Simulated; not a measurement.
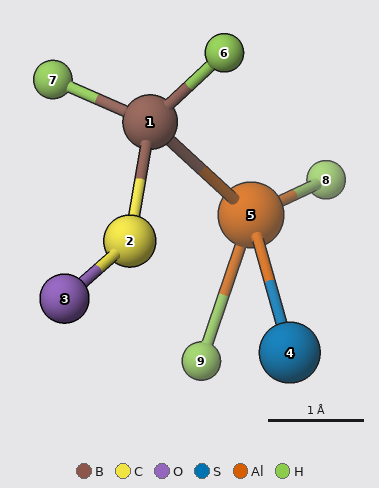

Figure 1. The structure as given in the input (ball-and-stick view, seen at a tilt; atoms are numbered from 1 in the order of the input). Sticks mark near contacts.

# Run report: CH$_{4}$AlBOS, molecular dynamics (part 1 of 3)

- system: CH$_{4}$AlBOS
- method: UKS B3LYP-D4/STO-3G

It belongs to a series of runs on one base structure; here: dynamics from the highest image of the converged band. Figures and captions count atoms from 1; the log counts them from 0 in places.

## Output
```
Engine: dft, x86_64-unknown-linux-gnu
Functional definition: B3LYP
  parameter a0 = 0.2
  parameter ax = 0.72
  parameter ac = 0.81
  exchange = (1 - a0 - ax)*slater_x + ax*b88_x + a0*exact_x
  correlation = (1 - ac)*vwn_rpa_c + ac*lyp_c
510 factors; integrals over basis functions are off by at most 3.9e-5 eV
mean field evaluation 1: about -21002.2601 eV, gradient 2.2e1 eV
mean field evaluation 2: about -20975.0602 eV, gradient 6.1e1 eV
mean field evaluation 4: about -21005.3308 eV, gradient 4.3e0 eV
mean field evaluation 8: about -21005.5427 eV, gradient 3.4e-1 eV
mean field evaluation 16: about -21005.4967 eV, gradient 2.7e-3 eV
mean field evaluation 32: about -21004.4785 eV, gradient 6.9e0 eV
mean field -21005.78915997 eV, -771.9485133936 hartree, gradient 1.6e-5 eV, S^2 0.785713; 7 other end points of the search recorded, 0 dependent functions left out
the calculation of the forces begins
reference -21005.78932706 eV, -771.9485195340 hartree; 26, 26 occupied and 11, 11 virtual orbitals, 510 factors
md step     0: t =     0.00 fs  T =   100.0 K  F+E_penalty+E_count = -21006.17258982 eV  E_kin = 0.090482 eV  conserved = -21006.08210782 eV  (175 SCF iters)
these checks for a lower state are left out or cut short: starts, cluster_reference, orbital_swaps, neighbouring_geometries, increment
510 factors; integrals over basis functions are off by at most 4.0e-5 eV
mean field evaluation 64: about -21005.7881 eV, gradient 9.8e-6 eV
mean field -21005.78812366 eV, -771.9484753101 hartree, gradient 9.8e-6 eV, S^2 0.763478; 1 other end points of the search recorded, 0 dependent functions left out
the calculation of the forces begins
reference -21005.78829076 eV, -771.9484814507 hartree; 26, 26 occupied and 11, 11 virtual orbitals, 510 factors
md step     1: t =     0.50 fs  T =    98.7 K  F+E_penalty+E_count = -21006.17140055 eV  E_kin = 0.089336 eV  conserved = -21006.08206441 eV  (82 SCF iters)
[... from here on the SCF iterations and repeated set-up lines of each step are left out, up to the last step ...]
md step     2: t =     1.00 fs  T =    95.6 K  F+E_penalty+E_count = -21006.16849709 eV  E_kin = 0.086536 eV  conserved = -21006.08196063 eV  (86 SCF iters)
md step     3: t =     1.50 fs  T =    92.5 K  F+E_penalty+E_count = -21006.16550354 eV  E_kin = 0.083687 eV  conserved = -21006.08181624 eV  (85 SCF iters)
md step     4: t =     2.00 fs  T =    91.8 K  F+E_penalty+E_count = -21006.16471440 eV  E_kin = 0.083068 eV  conserved = -21006.08164628 eV  (93 SCF iters)
md step     5: t =     2.50 fs  T =    96.6 K  F+E_penalty+E_count = -21006.16885833 eV  E_kin = 0.087402 eV  conserved = -21006.08145641 eV  (91 SCF iters)
md step     6: t =     3.00 fs  T =   110.2 K  F+E_penalty+E_count = -21006.18100204 eV  E_kin = 0.099747 eV  conserved = -21006.08125461 eV  (76 SCF iters)
md step     7: t =     3.50 fs  T =   136.2 K  F+E_penalty+E_count = -21006.20436051 eV  E_kin = 0.123199 eV  conserved = -21006.08116102 eV  (50 SCF iters)
md step     8: t =     4.00 fs  T =   176.8 K  F+E_penalty+E_count = -21006.24110601 eV  E_kin = 0.159997 eV  conserved = -21006.08110928 eV  (46 SCF iters, 3 dispersion substeps)
md step     9: t =     4.50 fs  T =   234.4 K  F+E_penalty+E_count = -21006.29294053 eV  E_kin = 0.212058 eV  conserved = -21006.08088266 eV  (44 SCF iters, 3 dispersion substeps)
md step    10: t =     5.00 fs  T =   312.9 K  F+E_penalty+E_count = -21006.36354363 eV  E_kin = 0.283084 eV  conserved = -21006.08045993 eV  (41 SCF iters, 3 dispersion substeps)
md step    11: t =     5.50 fs  T =   419.9 K  F+E_penalty+E_count = -21006.45964798 eV  E_kin = 0.379947 eV  conserved = -21006.07970126 eV  (42 SCF iters, 3 dispersion substeps)
md step    12: t =     6.00 fs  T =   568.8 K  F+E_penalty+E_count = -21006.59322315 eV  E_kin = 0.514627 eV  conserved = -21006.07859608 eV  (139 SCF iters, 3 dispersion substeps)
md step    13: t =     6.50 fs  T =   758.5 K  F+E_penalty+E_count = -21006.76491622 eV  E_kin = 0.686265 eV  conserved = -21006.07865150 eV  (37 SCF iters, 3 dispersion substeps)
md step    14: t =     7.00 fs  T =   976.2 K  F+E_penalty+E_count = -21006.96208137 eV  E_kin = 0.883283 eV  conserved = -21006.07879863 eV  (32 SCF iters, 3 dispersion substeps)
md step    15: t =     7.50 fs  T =  1219.9 K  F+E_penalty+E_count = -21007.18298138 eV  E_kin = 1.103793 eV  conserved = -21006.07918797 eV  (32 SCF iters, 3 dispersion substeps)
md step    16: t =     8.00 fs  T =  1483.7 K  F+E_penalty+E_count = -21007.42254314 eV  E_kin = 1.342486 eV  conserved = -21006.08005742 eV  (31 SCF iters, 3 dispersion substeps)
md step    17: t =     8.50 fs  T =  1754.3 K  F+E_penalty+E_count = -21007.66905184 eV  E_kin = 1.587343 eV  conserved = -21006.08170886 eV  (31 SCF iters, 3 dispersion substeps)
md step    18: t =     9.00 fs  T =  2006.9 K  F+E_penalty+E_count = -21007.90023432 eV  E_kin = 1.815863 eV  conserved = -21006.08437153 eV  (30 SCF iters, 3 dispersion substeps)
md step    19: t =     9.50 fs  T =  2202.8 K  F+E_penalty+E_count = -21008.08096443 eV  E_kin = 1.993141 eV  conserved = -21006.08782294 eV  (29 SCF iters, 3 dispersion substeps)
md step    20: t =    10.00 fs  T =  2296.3 K  F+E_penalty+E_count = -21008.16836869 eV  E_kin = 2.077729 eV  conserved = -21006.09063976 eV  (28 SCF iters, 3 dispersion substeps)
md step    21: t =    10.50 fs  T =  2259.6 K  F+E_penalty+E_count = -21008.13420289 eV  E_kin = 2.044487 eV  conserved = -21006.08971543 eV  (29 SCF iters, 3 dispersion substeps)
md step    22: t =    11.00 fs  T =  2127.9 K  F+E_penalty+E_count = -21008.00776568 eV  E_kin = 1.925411 eV  conserved = -21006.08235433 eV  (29 SCF iters, 3 dispersion substeps)
md step    23: t =    11.50 fs  T =  2026.4 K  F+E_penalty+E_count = -21007.90555509 eV  E_kin = 1.833489 eV  conserved = -21006.07206607 eV  (29 SCF iters, 3 dispersion substeps)
md step    24: t =    12.00 fs  T =  2104.7 K  F+E_penalty+E_count = -21007.97371619 eV  E_kin = 1.904412 eV  conserved = -21006.06930410 eV  (29 SCF iters, 3 dispersion substeps)
md step    25: t =    12.50 fs  T =  2398.6 K  F+E_penalty+E_count = -21008.24864732 eV  E_kin = 2.170330 eV  conserved = -21006.07831780 eV  (30 SCF iters, 3 dispersion substeps)
md step    26: t =    13.00 fs  T =  2779.0 K  F+E_penalty+E_count = -21008.60464070 eV  E_kin = 2.514509 eV  conserved = -21006.09013188 eV  (30 SCF iters, 5 dispersion substeps)
md step    27: t =    13.50 fs  T =  3067.2 K  F+E_penalty+E_count = -21008.87086503 eV  E_kin = 2.775239 eV  conserved = -21006.09562639 eV  (30 SCF iters, 5 dispersion substeps)
md step    28: t =    14.00 fs  T =  3164.4 K  F+E_penalty+E_count = -21008.95762799 eV  E_kin = 2.863250 eV  conserved = -21006.09437843 eV  (30 SCF iters, 5 dispersion substeps)
md step    29: t =    14.50 fs  T =  3073.7 K  F+E_penalty+E_count = -21008.87129866 eV  E_kin = 2.781136 eV  conserved = -21006.09016310 eV  (30 SCF iters, 5 dispersion substeps)
md step    30: t =    15.00 fs  T =  2851.3 K  F+E_penalty+E_count = -21008.66575797 eV  E_kin = 2.579873 eV  conserved = -21006.08588450 eV  (31 SCF iters, 5 dispersion substeps)
md step    31: t =    15.50 fs  T =  2561.3 K  F+E_penalty+E_count = -21008.40014598 eV  E_kin = 2.317482 eV  conserved = -21006.08266387 eV  (31 SCF iters, 5 dispersion substeps)
md step    32: t =    16.00 fs  T =  2254.8 K  F+E_penalty+E_count = -21008.12074332 eV  E_kin = 2.040153 eV  conserved = -21006.08059037 eV  (31 SCF iters, 5 dispersion substeps)
md step    33: t =    16.50 fs  T =  1966.1 K  F+E_penalty+E_count = -21007.85835963 eV  E_kin = 1.778965 eV  conserved = -21006.07939498 eV  (32 SCF iters, 5 dispersion substeps)
md step    34: t =    17.00 fs  T =  1715.6 K  F+E_penalty+E_count = -21007.63110031 eV  E_kin = 1.552329 eV  conserved = -21006.07877088 eV  (32 SCF iters, 5 dispersion substeps)
md step    35: t =    17.50 fs  T =  1513.4 K  F+E_penalty+E_count = -21007.44774276 eV  E_kin = 1.369316 eV  conserved = -21006.07842692 eV  (33 SCF iters, 5 dispersion substeps)
md step    36: t =    18.00 fs  T =  1364.1 K  F+E_penalty+E_count = -21007.31249086 eV  E_kin = 1.234309 eV  conserved = -21006.07818204 eV  (33 SCF iters, 5 dispersion substeps)
md step    37: t =    18.50 fs  T =  1271.9 K  F+E_penalty+E_count = -21007.22886938 eV  E_kin = 1.150884 eV  conserved = -21006.07798565 eV  (33 SCF iters, 5 dispersion substeps)
md step    38: t =    19.00 fs  T =  1240.2 K  F+E_penalty+E_count = -21007.20003590 eV  E_kin = 1.122185 eV  conserved = -21006.07785059 eV  (33 SCF iters, 5 dispersion substeps)
md step    39: t =    19.50 fs  T =  1271.2 K  F+E_penalty+E_count = -21007.22802702 eV  E_kin = 1.150197 eV  conserved = -21006.07783036 eV  (33 SCF iters, 5 dispersion substeps)
md step    40: t =    20.00 fs  T =  1365.1 K  F+E_penalty+E_count = -21007.31315112 eV  E_kin = 1.235150 eV  conserved = -21006.07800081 eV  (32 SCF iters, 5 dispersion substeps)
md step    41: t =    20.50 fs  T =  1519.7 K  F+E_penalty+E_count = -21007.45350777 eV  E_kin = 1.375024 eV  conserved = -21006.07848358 eV  (31 SCF iters, 5 dispersion substeps)
md step    42: t =    21.00 fs  T =  1727.5 K  F+E_penalty+E_count = -21007.64260726 eV  E_kin = 1.563114 eV  conserved = -21006.07949336 eV  (30 SCF iters, 5 dispersion substeps)
md step    43: t =    21.50 fs  T =  1971.4 K  F+E_penalty+E_count = -21007.86505690 eV  E_kin = 1.783756 eV  conserved = -21006.08130091 eV  (30 SCF iters, 5 dispersion substeps)
md step    44: t =    22.00 fs  T =  2220.5 K  F+E_penalty+E_count = -21008.09344097 eV  E_kin = 2.009185 eV  conserved = -21006.08425640 eV  (31 SCF iters, 5 dispersion substeps)
md step    45: t =    22.50 fs  T =  2426.9 K  F+E_penalty+E_count = -21008.28456898 eV  E_kin = 2.195894 eV  conserved = -21006.08867451 eV  (31 SCF iters, 5 dispersion substeps)
md step    46: t =    23.00 fs  T =  2522.3 K  F+E_penalty+E_count = -21008.37649538 eV  E_kin = 2.282219 eV  conserved = -21006.09427661 eV  (30 SCF iters, 5 dispersion substeps)
md step    47: t =    23.50 fs  T =  2428.1 K  F+E_penalty+E_count = -21008.29587372 eV  E_kin = 2.196979 eV  conserved = -21006.09889522 eV  (30 SCF iters, 5 dispersion substeps)
md step    48: t =    24.00 fs  T =  2096.0 K  F+E_penalty+E_count = -21007.99379163 eV  E_kin = 1.896477 eV  conserved = -21006.09731451 eV  (30 SCF iters, 5 dispersion substeps)
md step    49: t =    24.50 fs  T =  1586.9 K  F+E_penalty+E_count = -21007.52041487 eV  E_kin = 1.435829 eV  conserved = -21006.08458587 eV  (30 SCF iters, 5 dispersion substeps)
md step    50: t =    25.00 fs  T =  1120.9 K  F+E_penalty+E_count = -21007.08112252 eV  E_kin = 1.014174 eV  conserved = -21006.06694877 eV  (30 SCF iters, 5 dispersion substeps)
md step    51: t =    25.50 fs  T =   960.8 K  F+E_penalty+E_count = -21006.93212538 eV  E_kin = 0.869313 eV  conserved = -21006.06281272 eV  (31 SCF iters, 5 dispersion substeps)
md step    52: t =    26.00 fs  T =  1165.8 K  F+E_penalty+E_count = -21007.13176929 eV  E_kin = 1.054815 eV  conserved = -21006.07695391 eV  (30 SCF iters, 5 dispersion substeps)
md step    53: t =    26.50 fs  T =  1531.5 K  F+E_penalty+E_count = -21007.47819966 eV  E_kin = 1.385737 eV  conserved = -21006.09246255 eV  (30 SCF iters, 5 dispersion substeps)
md step    54: t =    27.00 fs  T =  1805.7 K  F+E_penalty+E_count = -21007.73126879 eV  E_kin = 1.633817 eV  conserved = -21006.09745210 eV  (31 SCF iters, 5 dispersion substeps)
md step    55: t =    27.50 fs  T =  1873.4 K  F+E_penalty+E_count = -21007.78936000 eV  E_kin = 1.695092 eV  conserved = -21006.09426759 eV  (31 SCF iters, 5 dispersion substeps)
md step    56: t =    28.00 fs  T =  1753.5 K  F+E_penalty+E_count = -21007.67536522 eV  E_kin = 1.586619 eV  conserved = -21006.08874610 eV  (31 SCF iters, 5 dispersion substeps)
md step    57: t =    28.50 fs  T =  1518.2 K  F+E_penalty+E_count = -21007.45772671 eV  E_kin = 1.373714 eV  conserved = -21006.08401315 eV  (32 SCF iters, 5 dispersion substeps)
md step    58: t =    29.00 fs  T =  1238.3 K  F+E_penalty+E_count = -21007.20121155 eV  E_kin = 1.120431 eV  conserved = -21006.08078079 eV  (32 SCF iters, 5 dispersion substeps)
md step    59: t =    29.50 fs  T =   965.5 K  F+E_penalty+E_count = -21006.95240046 eV  E_kin = 0.873603 eV  conserved = -21006.07879762 eV  (31 SCF iters, 5 dispersion substeps)
md step    60: t =    30.00 fs  T =   733.0 K  F+E_penalty+E_count = -21006.74094000 eV  E_kin = 0.663274 eV  conserved = -21006.07766590 eV  (32 SCF iters, 5 dispersion substeps)
md step    61: t =    30.50 fs  T =   560.5 K  F+E_penalty+E_count = -21006.58422328 eV  E_kin = 0.507140 eV  conserved = -21006.07708316 eV  (32 SCF iters, 5 dispersion substeps)
md step    62: t =    31.00 fs  T =   458.0 K  F+E_penalty+E_count = -21006.49124191 eV  E_kin = 0.414382 eV  conserved = -21006.07686019 eV  (32 SCF iters, 5 dispersion substeps)
md step    63: t =    31.50 fs  T =   429.3 K  F+E_penalty+E_count = -21006.46529411 eV  E_kin = 0.388414 eV  conserved = -21006.07687969 eV  (32 SCF iters, 5 dispersion substeps)
md step    64: t =    32.00 fs  T =   474.0 K  F+E_penalty+E_count = -21006.50595913 eV  E_kin = 0.428888 eV  conserved = -21006.07707155 eV  (33 SCF iters, 5 dispersion substeps)
md step    65: t =    32.50 fs  T =   588.9 K  F+E_penalty+E_count = -21006.61028747 eV  E_kin = 0.532872 eV  conserved = -21006.07741532 eV  (32 SCF iters, 5 dispersion substeps)
md step    66: t =    33.00 fs  T =   768.2 K  F+E_penalty+E_count = -21006.77304980 eV  E_kin = 0.695079 eV  conserved = -21006.07797113 eV  (32 SCF iters, 5 dispersion substeps)
md step    67: t =    33.50 fs  T =  1002.1 K  F+E_penalty+E_count = -21006.98563196 eV  E_kin = 0.906712 eV  conserved = -21006.07892041 eV  (31 SCF iters, 5 dispersion substeps)
md step    68: t =    34.00 fs  T =  1274.0 K  F+E_penalty+E_count = -21007.23334782 eV  E_kin = 1.152747 eV  conserved = -21006.08060110 eV  (31 SCF iters, 5 dispersion substeps)
md step    69: t =    34.50 fs  T =  1555.5 K  F+E_penalty+E_count = -21007.49096091 eV  E_kin = 1.407457 eV  conserved = -21006.08350414 eV  (31 SCF iters, 5 dispersion substeps)
md step    70: t =    35.00 fs  T =  1799.7 K  F+E_penalty+E_count = -21007.71649366 eV  E_kin = 1.628377 eV  conserved = -21006.08811686 eV  (30 SCF iters, 5 dispersion substeps)
md step    71: t =    35.50 fs  T =  1936.3 K  F+E_penalty+E_count = -21007.84629019 eV  E_kin = 1.752003 eV  conserved = -21006.09428677 eV  (31 SCF iters, 5 dispersion substeps)
md step    72: t =    36.00 fs  T =  1881.0 K  F+E_penalty+E_count = -21007.80166884 eV  E_kin = 1.701924 eV  conserved = -21006.09974469 eV  (31 SCF iters, 5 dispersion substeps)
md step    73: t =    36.50 fs  T =  1580.0 K  F+E_penalty+E_count = -21007.52819387 eV  E_kin = 1.429583 eV  conserved = -21006.09861106 eV  (31 SCF iters, 5 dispersion substeps)
md step    74: t =    37.00 fs  T =  1101.0 K  F+E_penalty+E_count = -21007.08124668 eV  E_kin = 0.996216 eV  conserved = -21006.08503063 eV  (31 SCF iters, 5 dispersion substeps)
md step    75: t =    37.50 fs  T =   691.7 K  F+E_penalty+E_count = -21006.69191756 eV  E_kin = 0.625832 eV  conserved = -21006.06608507 eV  (31 SCF iters, 5 dispersion substeps)
md step    76: t =    38.00 fs  T =   641.6 K  F+E_penalty+E_count = -21006.64341196 eV  E_kin = 0.580528 eV  conserved = -21006.06288407 eV  (30 SCF iters, 5 dispersion substeps)
md step    77: t =    38.50 fs  T =   996.8 K  F+E_penalty+E_count = -21006.98161937 eV  E_kin = 0.901924 eV  conserved = -21006.07969531 eV  (31 SCF iters, 5 dispersion substeps)
md step    78: t =    39.00 fs  T =  1506.5 K  F+E_penalty+E_count = -21007.45954241 eV  E_kin = 1.363139 eV  conserved = -21006.09640317 eV  (31 SCF iters, 5 dispersion substeps)
md step    79: t =    39.50 fs  T =  1885.7 K  F+E_penalty+E_count = -21007.80687072 eV  E_kin = 1.706208 eV  conserved = -21006.10066268 eV  (31 SCF iters, 5 dispersion substeps)
md step    80: t =    40.00 fs  T =  2017.1 K  F+E_penalty+E_count = -21007.92133317 eV  E_kin = 1.825098 eV  conserved = -21006.09623479 eV  (31 SCF iters, 5 dispersion substeps)
md step    81: t =    40.50 fs  T =  1931.9 K  F+E_penalty+E_count = -21007.83780357 eV  E_kin = 1.748027 eV  conserved = -21006.08977634 eV  (31 SCF iters, 5 dispersion substeps)
md step    82: t =    41.00 fs  T =  1714.5 K  F+E_penalty+E_count = -21007.63581723 eV  E_kin = 1.551308 eV  conserved = -21006.08450967 eV  (31 SCF iters, 5 dispersion substeps)
md step    83: t =    41.50 fs  T =  1443.2 K  F+E_penalty+E_count = -21007.38687548 eV  E_kin = 1.305834 eV  conserved = -21006.08104114 eV  (30 SCF iters, 5 dispersion substeps)
md step    84: t =    42.00 fs  T =  1173.1 K  F+E_penalty+E_count = -21007.14047075 eV  E_kin = 1.061449 eV  conserved = -21006.07902193 eV  (30 SCF iters, 5 dispersion substeps)
md step    85: t =    42.50 fs  T =   937.7 K  F+E_penalty+E_count = -21006.92643742 eV  E_kin = 0.848463 eV  conserved = -21006.07797464 eV  (32 SCF iters, 5 dispersion substeps)
md step    86: t =    43.00 fs  T =   755.1 K  F+E_penalty+E_count = -21006.76071993 eV  E_kin = 0.683206 eV  conserved = -21006.07751386 eV  (32 SCF iters, 5 dispersion substeps)
md step    87: t =    43.50 fs  T =   633.3 K  F+E_penalty+E_count = -21006.65040341 eV  E_kin = 0.573038 eV  conserved = -21006.07736576 eV  (33 SCF iters, 5 dispersion substeps)
md step    88: t =    44.00 fs  T =   575.0 K  F+E_penalty+E_count = -21006.59764356 eV  E_kin = 0.520290 eV  conserved = -21006.07735359 eV  (33 SCF iters, 5 dispersion substeps)
md step    89: t =    44.50 fs  T =   580.4 K  F+E_penalty+E_count = -21006.60254426 eV  E_kin = 0.525151 eV  conserved = -21006.07739278 eV  (33 SCF iters, 5 dispersion substeps)
md step    90: t =    45.00 fs  T =   648.8 K  F+E_penalty+E_count = -21006.66456381 eV  E_kin = 0.587081 eV  conserved = -21006.07748327 eV  (33 SCF iters, 5 dispersion substeps)
md step    91: t =    45.50 fs  T =   778.9 K  F+E_penalty+E_count = -21006.78250080 eV  E_kin = 0.704792 eV  conserved = -21006.07770845 eV  (30 SCF iters, 5 dispersion substeps)
md step    92: t =    46.00 fs  T =   966.9 K  F+E_penalty+E_count = -21006.95307226 eV  E_kin = 0.874836 eV  conserved = -21006.07823596 eV  (32 SCF iters, 5 dispersion substeps)
md step    93: t =    46.50 fs  T =  1203.4 K  F+E_penalty+E_count = -21007.16820820 eV  E_kin = 1.088890 eV  conserved = -21006.07931812 eV  (31 SCF iters, 5 dispersion substeps)
md step    94: t =    47.00 fs  T =  1470.2 K  F+E_penalty+E_count = -21007.41152021 eV  E_kin = 1.330230 eV  conserved = -21006.08129071 eV  (32 SCF iters, 5 dispersion substeps)
md step    95: t =    47.50 fs  T =  1734.6 K  F+E_penalty+E_count = -21007.65400296 eV  E_kin = 1.569508 eV  conserved = -21006.08449469 eV  (32 SCF iters, 5 dispersion substeps)
md step    96: t =    48.00 fs  T =  1946.5 K  F+E_penalty+E_count = -21007.85017198 eV  E_kin = 1.761214 eV  conserved = -21006.08895797 eV  (31 SCF iters, 5 dispersion substeps)
md step    97: t =    48.50 fs  T =  2040.5 K  F+E_penalty+E_count = -21007.93990333 eV  E_kin = 1.846322 eV  conserved = -21006.09358094 eV  (30 SCF iters, 5 dispersion substeps)
md step    98: t =    49.00 fs  T =  1959.2 K  F+E_penalty+E_count = -21007.86776005 eV  E_kin = 1.772697 eV  conserved = -21006.09506341 eV  (30 SCF iters, 5 dispersion substeps)
md step    99: t =    49.50 fs  T =  1706.0 K  F+E_penalty+E_count = -21007.63236779 eV  E_kin = 1.543644 eV  conserved = -21006.08872411 eV  (30 SCF iters, 5 dispersion substeps)
md step   100: t =    50.00 fs  T =  1405.6 K  F+E_penalty+E_count = -21007.34666960 eV  E_kin = 1.271773 eV  conserved = -21006.07489689 eV  (30 SCF iters, 5 dispersion substeps)
md step   101: t =    50.50 fs  T =  1274.2 K  F+E_penalty+E_count = -21007.21827058 eV  E_kin = 1.152932 eV  conserved = -21006.06533902 eV  (30 SCF iters, 5 dispersion substeps)
md step   102: t =    51.00 fs  T =  1448.8 K  F+E_penalty+E_count = -21007.38228165 eV  E_kin = 1.310927 eV  conserved = -21006.07135432 eV  (30 SCF iters, 5 dispersion substeps)
md step   103: t =    51.50 fs  T =  1843.5 K  F+E_penalty+E_count = -21007.75406330 eV  E_kin = 1.668001 eV  conserved = -21006.08606219 eV  (30 SCF iters, 5 dispersion substeps)
md step   104: t =    52.00 fs  T =  2236.0 K  F+E_penalty+E_count = -21008.11866129 eV  E_kin = 2.023186 eV  conserved = -21006.09547561 eV  (30 SCF iters, 5 dispersion substeps)
md step   105: t =    52.50 fs  T =  2460.5 K  F+E_penalty+E_count = -21008.32233757 eV  E_kin = 2.226342 eV  conserved = -21006.09599588 eV  (30 SCF iters, 5 dispersion substeps)
md step   106: t =    53.00 fs  T =  2480.8 K  F+E_penalty+E_count = -21008.33648925 eV  E_kin = 2.244682 eV  conserved = -21006.09180726 eV  (30 SCF iters, 5 dispersion substeps)
md step   107: t =    53.50 fs  T =  2344.0 K  F+E_penalty+E_count = -21008.20790734 eV  E_kin = 2.120929 eV  conserved = -21006.08697848 eV  (31 SCF iters, 5 dispersion substeps)
md step   108: t =    54.00 fs  T =  2118.7 K  F+E_penalty+E_count = -21008.00029833 eV  E_kin = 1.917071 eV  conserved = -21006.08322707 eV  (30 SCF iters, 5 dispersion substeps)
```

The B3LYP-D4/STO-3G dynamics run behind this (9 atoms in its input) took 6 min on one thread of Intel Xeon 6975P-C (Granite Rapids), with a peak memory of 0.16 GiB. Launch command: `dft run input.yaml --threads 1 --pin off --max-ram 2048MiB --backend cpu --events-out ev --progress --plain --runs-dir out`. The host was shared, so the time is rough. The program was a development build.
